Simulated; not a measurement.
**CH₄BS: molecular dynamics (part 3 of 3)**

The same run, continued: CH₄BS, multiplicity 2; UKS PBE0/cc-pVDZ. It belongs to a series of runs on one base structure; here: dynamics from the highest image of the converged band.

Geometry of the input (Å):
```
C  -0.9051  0.6257  -0.8470
B  -0.3696  0.1266  0.3637
S  1.4958  -0.6446  0.5182
H  -0.4165  0.4724  -1.8169
H  -1.8573  1.1643  -0.8833
H  0.8878  0.0874  1.5700
H  1.1649  -1.8318  1.0952
```

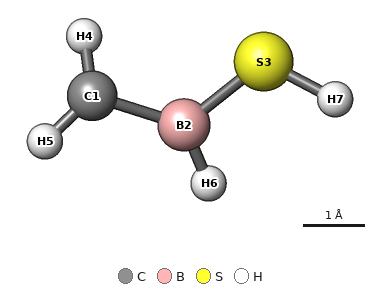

**Figure 1.** The geometry at step 111 of the log (ball-and-stick view, seen on its broad side; atoms are numbered from 1 in the order of the input).

### Trajectory as extended XYZ, continued
```
7
Properties=species:S:1:pos:R:3:forces:R:3 step=22 time_fs=11.0 energy=-12603.55965 temperature=113.0
C    -0.8606    0.6295   -0.8558   -0.2466  -0.3416   0.4001
B    -0.3823    0.1234    0.3821    0.2726  -0.3140  -0.3947
S     1.4806   -0.6429    0.5129    0.8510  -0.2002  -0.4059
H    -0.5465    0.4374   -1.8923    0.1519  -0.0029   0.3461
H    -1.8129    1.1441   -0.7444   -0.3006   0.4226  -0.2616
H     0.7830    0.0888    1.5103   -0.3199   0.3094   0.3325
H     1.4444   -1.8429    1.1691   -0.4085   0.1266  -0.0164
7
Properties=species:S:1:pos:R:3:forces:R:3 step=30 time_fs=15.0 energy=-12603.62542 temperature=215.0
C    -0.8533    0.6246   -0.8375   -1.1696   0.4597  -0.5824
B    -0.3811    0.1176    0.3735    1.0467  -0.6750   0.7382
S     1.4802   -0.6425    0.5100    0.8510   0.0943  -0.6056
H    -0.5686    0.4278   -1.8752    0.3881  -0.1974   0.1563
H    -1.7886    1.2003   -0.7976    0.0327   0.1683   0.0360
H     0.6907    0.1188    1.4908   -0.7004   0.3329   0.0879
H     1.4498   -1.8118    1.1904   -0.4486  -0.1827   0.1695
7
Properties=species:S:1:pos:R:3:forces:R:3 step=37 time_fs=18.5 energy=-12603.90832 temperature=653.4
C    -0.8581    0.6244   -0.8264   -1.7453   1.0385  -0.2013
B    -0.3680    0.1052    0.3732    1.9595  -0.6283   0.8419
S     1.4830   -0.6421    0.5052    0.5898  -0.3084  -0.4944
H    -0.5429    0.3960   -1.8393    0.3614  -0.3578  -0.1513
H    -1.7688    1.2728   -0.8418    0.5590  -0.2814   0.1475
H     0.5200    0.1883    1.4874   -1.3691   0.4005  -0.1282
H     1.3994   -1.7997    1.2256   -0.3553   0.1367  -0.0142
7
Properties=species:S:1:pos:R:3:forces:R:3 step=44 time_fs=22.0 energy=-12604.54463 temperature=1644.4
C    -0.8775    0.6324   -0.8174    0.3381  -0.2963  -0.5962
B    -0.3348    0.0864    0.3801    2.0547  -0.1718  -0.1191
S     1.4880   -0.6427    0.4986    0.2858  -0.4638  -1.0414
H    -0.4822    0.3267   -1.8089   -0.4478  -0.2350   0.4470
H    -1.7010    1.3260   -0.8711   -0.3449   0.5336   0.0694
H     0.1998    0.3031    1.4820   -1.6414   0.1100   1.1597
H     1.3089   -1.7735    1.2601   -0.2445   0.5233   0.0806
7
Properties=species:S:1:pos:R:3:forces:R:3 step=52 time_fs=26.0 energy=-12606.21954 temperature=4220.0
C    -0.9000    0.6404   -0.8179    0.3611  -0.2337  -0.7830
B    -0.2643    0.0624    0.3988    1.7178   1.1929   2.9616
S     1.4946   -0.6462    0.4859   -0.8532  -0.4081  -1.2048
H    -0.4584    0.2329   -1.7337   -0.4263   0.2864  -0.5169
H    -1.6586    1.4343   -0.8942    0.1421  -0.3319   0.0882
H    -0.4308    0.4607    1.5865   -0.9912  -0.8369  -0.9389
H     1.1760   -1.6721    1.3139    0.0496   0.3315   0.3940
7
Properties=species:S:1:pos:R:3:forces:R:3 step=59 time_fs=29.5 energy=-12605.65627 temperature=3355.2
C    -0.9147    0.6447   -0.8270    1.8132  -0.6977   0.9590
B    -0.1852    0.0544    0.4462   -3.2579   2.9722   1.2906
S     1.4976   -0.6513    0.4699   -1.1500  -0.2906   0.0670
H    -0.4938    0.1803   -1.7204   -0.5085   0.2616  -0.8093
H    -1.6154    1.5015   -0.9039    0.2792  -0.6459   0.1403
H    -1.0975    0.5047    1.5957    2.3378  -1.6822  -1.9149
H     1.0651   -1.5360    1.4073    0.4862   0.0827   0.2673
7
Properties=species:S:1:pos:R:3:forces:R:3 step=67 time_fs=33.5 energy=-12604.72735 temperature=1921.2
C    -0.9088    0.6397   -0.8275    3.0265  -1.5820   0.9496
B    -0.1362    0.0827    0.5147   -5.3099   2.4030  -2.0308
S     1.4960   -0.6585    0.4523   -1.2522  -0.5029   1.4129
H    -0.6075    0.1625   -1.7958   -0.4514   0.3820   0.3880
H    -1.5438    1.5100   -0.8953   -0.4751   0.2926   0.1839
H    -1.5449    0.3318    1.3595    3.4693  -1.0388  -0.6212
H     1.0125   -1.3657    1.5437    0.9928   0.0461  -0.2824
7
Properties=species:S:1:pos:R:3:forces:R:3 step=74 time_fs=37.0 energy=-12605.20317 temperature=2654.4
C    -0.8746    0.6216   -0.8178    1.2835   0.5697   0.8311
B    -0.1527    0.1347    0.5537   -4.1710   0.3072  -3.4532
S     1.4895   -0.6666    0.4419   -1.6117   0.1824   1.5982
H    -0.7587    0.1880   -1.8315    0.2161  -0.1000   0.3605
H    -1.5216    1.5282   -0.8635    0.1155  -0.5390   0.3414
H    -1.5122    0.0486    1.0665    3.2399  -0.1510   0.5125
H     1.0837   -1.2136    1.6366    0.9276  -0.2693  -0.1905
7
Properties=species:S:1:pos:R:3:forces:R:3 step=81 time_fs=40.5 energy=-12605.27054 temperature=2760.0
C    -0.8272    0.6082   -0.8006   -0.0864   1.7789  -0.0250
B    -0.2084    0.1904    0.5546    3.4802  -0.7035  -4.9824
S     1.4771   -0.6739    0.4372   -1.6850   1.1264   1.2040
H    -0.8863    0.2050   -1.8246    0.7504  -0.3252   0.2733
H    -1.4961    1.4964   -0.7939   -0.1172  -0.3102   0.2795
H    -1.1621   -0.2638    0.8521   -2.8679  -1.1516   3.2332
H     1.2605   -1.0914    1.7089    0.5260  -0.4149   0.0173
7
Properties=species:S:1:pos:R:3:forces:R:3 step=89 time_fs=44.5 energy=-12605.10676 temperature=2502.0
C    -0.7748    0.6131   -0.7823   -1.7639   2.0539  -1.5655
B    -0.2421    0.2386    0.4991    1.8119  -5.7157   0.3946
S     1.4561   -0.6773    0.4374   -0.5526   1.3347   1.1382
H    -0.9277    0.1817   -1.7770    0.8210  -0.2553   0.1073
H    -1.4920    1.4297   -0.6798   -0.5331   0.4356  -0.1336
H    -0.9898   -0.7252    0.9905    0.3497   2.2284   0.7568
H     1.5326   -1.0039    1.7787   -0.1329  -0.0817  -0.6978
7
Properties=species:S:1:pos:R:3:forces:R:3 step=96 time_fs=48.0 energy=-12604.40941 temperature=1430.3
C    -0.7469    0.6396   -0.7813   -3.1713   2.7441  -1.9170
B    -0.2433    0.2232    0.4492    2.3057  -7.0336   4.1221
S     1.4352   -0.6752    0.4419    0.5011   1.2490   0.4359
H    -0.8653    0.1282   -1.7251    0.3996  -0.1733  -0.4092
H    -1.5405    1.4094   -0.5967    0.2774  -0.1190  -0.6998
H    -0.8845   -0.9343    1.2511    0.3984   3.3149  -0.8821
H     1.7574   -0.9420    1.7641   -0.7108   0.0180  -0.6500
7
Properties=species:S:1:pos:R:3:forces:R:3 step=104 time_fs=52.0 energy=-12605.50428 temperature=3119.0
C    -0.7494    0.6986   -0.8009   -1.0413  -0.2042  -0.1963
B    -0.2172    0.1158    0.4429    0.5752  -4.1085   3.2677
S     1.4139   -0.6672    0.4481    1.8535   0.7039  -1.7902
H    -0.7365    0.0572   -1.7067    0.0267   0.7492   0.1332
H    -1.5735    1.3831   -0.5988   -0.2608   0.3676  -0.7958
H    -0.7140   -0.7089    1.4274   -0.3576   2.6592  -1.2589
H     1.9169   -0.8727    1.6750   -0.7958  -0.1671   0.6403
7
Properties=species:S:1:pos:R:3:forces:R:3 step=111 time_fs=55.5 energy=-12606.07898 temperature=4011.6
C    -0.7639    0.7498   -0.8206    0.8550  -2.7905   1.8487
B    -0.1856   -0.0236    0.4714   -0.8892   2.1546  -2.0651
S     1.4025   -0.6577    0.4474    3.2619  -0.6405  -2.1614
H    -0.6188    0.0767   -1.6891   -0.2645   0.9757  -0.3649
H    -1.6249    1.3969   -0.6969   -0.2063   0.2901  -0.4195
H    -0.6212   -0.2049    1.4772   -1.9348   0.1908   2.4542
H     1.9561   -0.8304    1.6583   -0.8221  -0.1802   0.7080
7
Properties=species:S:1:pos:R:3:forces:R:3 step=119 time_fs=59.5 energy=-12605.28511 temperature=2782.3
C    -0.7733    0.7775   -0.8223    0.2127  -2.9580   1.8501
B    -0.1712   -0.1552    0.4957   -5.5980   6.6849   1.5956
S     1.4044   -0.6499    0.4378    4.3412  -1.8114  -0.5397
H    -0.5148    0.2277   -1.7301   -0.0449   0.6017  -0.8102
H    -1.6878    1.4366   -0.8620    1.0044  -0.6030   0.3243
H    -0.6916    0.4119    1.6846    0.8306  -1.8978  -2.1077
H     1.8830   -0.8045    1.7223   -0.7461  -0.0164  -0.3125
7
Properties=species:S:1:pos:R:3:forces:R:3 step=126 time_fs=63.0 energy=-12604.62321 temperature=1759.9
C    -0.7774    0.7698   -0.8058    1.2100  -3.6686  -0.1081
B    -0.2161   -0.1983    0.5285   -3.8633   7.5469   0.2637
S     1.4220   -0.6496    0.4267    2.1073  -1.4066   0.1173
H    -0.4334    0.4402   -1.8425    0.0497   0.4396   0.9883
H    -1.6455    1.4152   -0.9712   -0.1713   0.1176   0.9109
H    -0.6921    0.7478    1.6784    0.8266  -2.9953  -1.8813
H     1.7296   -0.7864    1.7541   -0.1590  -0.0336  -0.2909
7
Properties=species:S:1:pos:R:3:forces:R:3 step=133 time_fs=66.5 energy=-12605.38990 temperature=2938.4
C    -0.7710    0.7281   -0.7890    0.6886  -2.1176  -0.7234
B    -0.3014   -0.1607    0.5638    0.1779   5.6913  -2.2338
S     1.4472   -0.6544    0.4159   -0.9624  -0.7195   0.3938
H    -0.3443    0.6947   -1.8551    0.2805  -0.5321   1.4181
H    -1.6138    1.3993   -0.9772   -0.5295   0.0868   1.1349
H    -0.6018    0.7436    1.4598   -0.0719  -2.3218  -0.1313
H     1.5573   -0.7725    1.7564    0.4169  -0.0870   0.1417
7
Properties=species:S:1:pos:R:3:forces:R:3 step=141 time_fs=70.5 energy=-12605.25442 temperature=2734.1
C    -0.7583    0.6575   -0.7765   -1.5989   0.8844   0.2043
B    -0.3917   -0.0583    0.5598    4.6085  -1.7391  -7.9989
S     1.4718   -0.6631    0.4057   -2.5475  -0.1087   1.1786
H    -0.2002    0.9123   -1.6921    0.4865  -0.9582   0.1878
H    -1.6321    1.3758   -0.8318    0.3667  -0.8372   0.4685
H    -0.5550    0.5662    1.3577   -1.9833   2.8583   6.1910
H     1.4183   -0.7687    1.7674    0.6679  -0.0995  -0.2312
7
Properties=species:S:1:pos:R:3:forces:R:3 step=148 time_fs=74.0 energy=-12605.31130 temperature=2820.2
C    -0.7610    0.6032   -0.7669   -1.3718   2.6473  -1.9665
B    -0.4235    0.0258    0.4897    4.3053  -0.1593   4.6284
S     1.4838   -0.6713    0.4011   -2.7328   0.3444   1.0496
H    -0.0259    0.9871   -1.5056   -0.4278  -0.8262   0.0474
H    -1.6226    1.2714   -0.6469   -0.4248   0.0034  -0.7680
H    -0.7065    0.6100    1.7844    0.0495  -1.8742  -2.8362
H     1.3771   -0.7780    1.7554    0.6025  -0.1355  -0.1548
7
Properties=species:S:1:pos:R:3:forces:R:3 step=156 time_fs=78.0 energy=-12604.41903 temperature=1445.9
C    -0.7807    0.5717   -0.7797   -1.4112   2.6854  -2.5464
B    -0.4014    0.1150    0.4647    4.1403  -2.6779   7.7803
S     1.4854   -0.6791    0.4001   -2.5464   0.7786   0.4019
H     0.1118    0.9634   -1.2985   -0.8806  -0.0747  -0.8248
H    -1.6729    1.1549   -0.5444   -0.5978   0.4810  -1.6058
H    -0.8821    0.4456    1.9494    0.8700  -0.9873  -3.6511
H     1.4143   -0.8090    1.7311    0.4257  -0.2050   0.4459
7
Properties=species:S:1:pos:R:3:forces:R:3 step=163 time_fs=81.5 energy=-12605.82722 temperature=3611.1
C    -0.8121    0.5714   -0.8138   -0.8306   1.2723   1.6784
B    -0.3358    0.1645    0.5262    1.8931  -2.7560   2.0893
S     1.4766   -0.6828    0.4014   -2.2774   1.0684   0.9469
H     0.1317    0.9285   -1.2159   -0.4356   0.5788  -1.7241
H    -1.7816    1.1042   -0.6459    0.5176  -0.1161  -1.5843
H    -0.9329    0.1752    1.6563    0.8349   0.0958  -1.2488
H     1.5017   -0.8602    1.7499    0.2980  -0.1431  -0.1574
7
Properties=species:S:1:pos:R:3:forces:R:3 step=170 time_fs=85.0 energy=-12605.69824 temperature=3422.8
C    -0.8488    0.5848   -0.8345    2.4313   1.0312   2.7328
B    -0.2424    0.1860    0.6026    2.7042  -1.2111  -6.1481
S     1.4596   -0.6827    0.4060   -1.5106   1.2912   1.2658
H     0.0846    0.9485   -1.3216   -1.1590   0.0720  -1.2833
H    -1.8460    1.0461   -0.9226    0.3281  -0.2606  -0.5372
H    -0.9653   -0.1137    1.3142   -2.8171  -0.8524   4.5554
H     1.6224   -0.9282    1.7528    0.0231  -0.0702  -0.5854
7
Properties=species:S:1:pos:R:3:forces:R:3 step=178 time_fs=89.0 energy=-12605.22524 temperature=2688.6
C    -0.8651    0.6134   -0.8292    2.3195   1.3900   0.2113
B    -0.1213    0.1858    0.6286   -5.4812  -2.6792  -1.8588
S     1.4342   -0.6770    0.4163    0.5756   0.7761  -0.0334
H    -0.1160    0.9766   -1.6035   -0.4017  -0.5665   0.5096
H    -1.8584    0.9320   -1.2953    0.6757  -0.7781   1.5767
H    -1.1861   -0.4593    1.3659    2.6067   1.9220  -0.4788
H     1.7614   -1.0165    1.6875   -0.2947  -0.0643   0.0734
7
Properties=species:S:1:pos:R:3:forces:R:3 step=185 time_fs=92.5 energy=-12604.46672 temperature=1519.4
C    -0.8545    0.6518   -0.8203    1.7098   0.3954  -1.1773
B    -0.0722    0.1566    0.6263   -7.0652  -1.7493  -1.4880
S     1.4139   -0.6690    0.4255    2.6296  -0.0590  -0.9532
H    -0.3386    0.9415   -1.8025    1.2846  -0.2576   1.5027
H    -1.8042    0.7453   -1.4450   -0.4456  -0.5893   2.5687
H    -1.1118   -0.5528    1.3971    2.4301   2.2471  -0.7918
H     1.8478   -1.1011    1.6311   -0.5433   0.0128   0.3388
7
Properties=species:S:1:pos:R:3:forces:R:3 step=193 time_fs=96.5 energy=-12605.42783 temperature=2995.9
C    -0.8216    0.6996   -0.8209    0.6853  -1.2448   0.4030
B    -0.1040    0.1021    0.6010   -1.9392   1.5485  -4.9117
S     1.4024   -0.6600    0.4320    3.5449  -0.4396  -1.1625
H    -0.4192    0.8746   -1.8370    1.6091   0.5044   0.6711
H    -1.8080    0.4478   -1.2721   -0.5662  -0.1206   1.7931
H    -0.7317   -0.3671    1.3550   -2.4837  -0.4747   3.1468
H     1.8654   -1.1930    1.6069   -0.8502   0.2267   0.0602
7
Properties=species:S:1:pos:R:3:forces:R:3 step=200 time_fs=100.0 energy=-12606.19043 temperature=4169.0
C    -0.7871    0.7282   -0.8174   -1.9685  -3.1484   2.2212
B    -0.1640    0.0654    0.5297   -1.0604   0.8976  -0.5296
S     1.4058   -0.6538    0.4330    2.5416  -0.5481  -1.4255
H    -0.3005    0.8665   -1.7785    0.3009   0.3294  -0.1131
H    -1.8538    0.1881   -0.9029    1.8868   1.6112  -0.1548
H    -0.5938   -0.1886    1.6262   -0.9840   0.6200  -0.2126
H     1.7796   -1.2476    1.5994   -0.7164   0.2383   0.2144
```

### Key numbers

| quantity | value |
| --- | --- |
| outcome | finished |
| mean temperature over the second half | 2819 K |
| trajectory | 200 steps, 100 fs |
| ensemble | nve |
| temperature in the input | 300.0 K |
| time step | 0.5 fs |
| potential energy (last step) | −12606.1905 eV |
| mean-field energy (last step) | −12606.1905 eV |
| ⟨S²⟩ (last step) | 0.756 |
| largest force (length of the vector) (last step) | 4.327 eV/Å |
| hardware | 2 threads of AMD EPYC (Zen 5), 24 GiB of memory available, shared host |
| wall time | 2.1 min (CPU time 4.1 min) |
| peak memory | 0.17 GiB |

### Notes

So short a trajectory is not equilibrated.
